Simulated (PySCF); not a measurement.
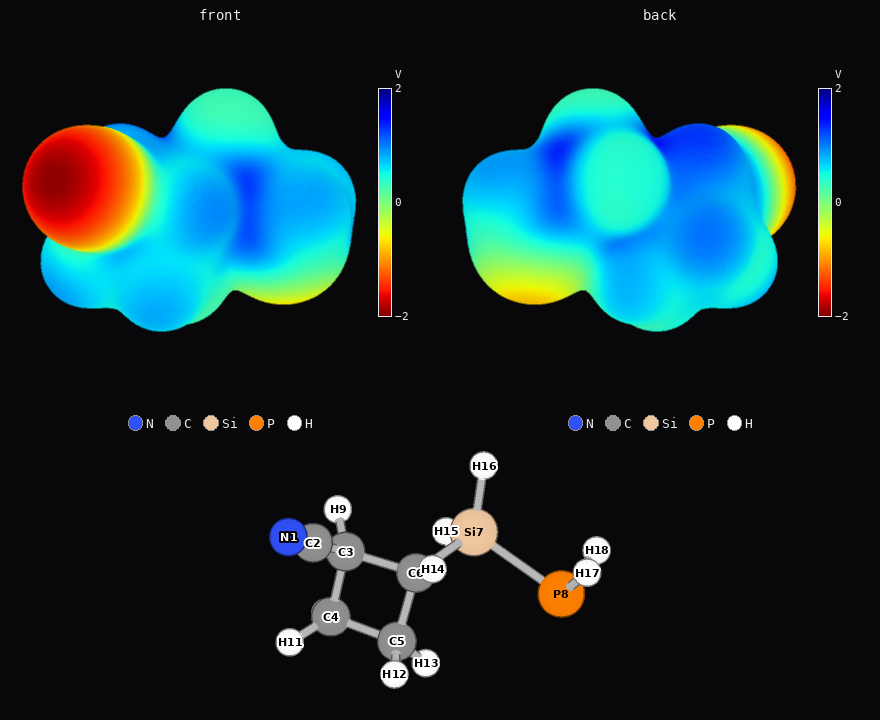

C5H10NPSi. The electrostatic potential painted on the density surface at 0.002 e/bohr³, seen from the front and from behind; the colour scale runs from red (negative) to blue (positive). The bare structure is drawn below in the same view.

Geometry: GFN2-xTB.

Theory: PBE0/pcSseg-1, SCF density, gas phase, non-relativistic in PySCF 2.14.0.

```xyz
18

N    -2.1530    3.0945    0.2262
C    -1.7371    2.0816   -0.1070
C    -1.1971    0.8068   -0.4789
C    -1.9087   -0.3793    0.2057
C    -0.7202   -0.5341    1.1615
C     0.0916    0.4553    0.3055
Si    1.4408   -0.3533   -0.7636
P     2.8127   -1.4248    0.6409
H    -1.1245    0.7532   -1.5674
H    -2.0384   -1.2246   -0.4668
H    -2.8644   -0.1413    0.6698
H    -0.9304   -0.1624    2.1634
H    -0.3072   -1.5398    1.2423
H     0.4893    1.3014    0.8703
H     0.8325   -1.3732   -1.6288
H     2.0534    0.6732   -1.6176
H     3.5067   -0.2959    1.0389
H     3.7452   -1.7311   -0.3325
```

Question: Where is the surface potential most negative and most positive?

Answer: The most negative region (about −1.9 V, or −44 kcal/mol for a unit charge) lies over N1, the most positive (about +1.3 V, or +30 kcal/mol for a unit charge) over Si7 and H9. N1 is a likely acceptor of a hydrogen bond.

Question: How polar is the molecule by this calculation?

Answer: Its dipole moment is 3.57 D.

Timing: the PBE0/pcSseg-1 NMR shielding run behind this (18 atoms in its input) took 71 s (wall time) on one thread of Arm Neoverse N1, with a peak memory of 0.9 GiB. The host was shared, so the time is rough.
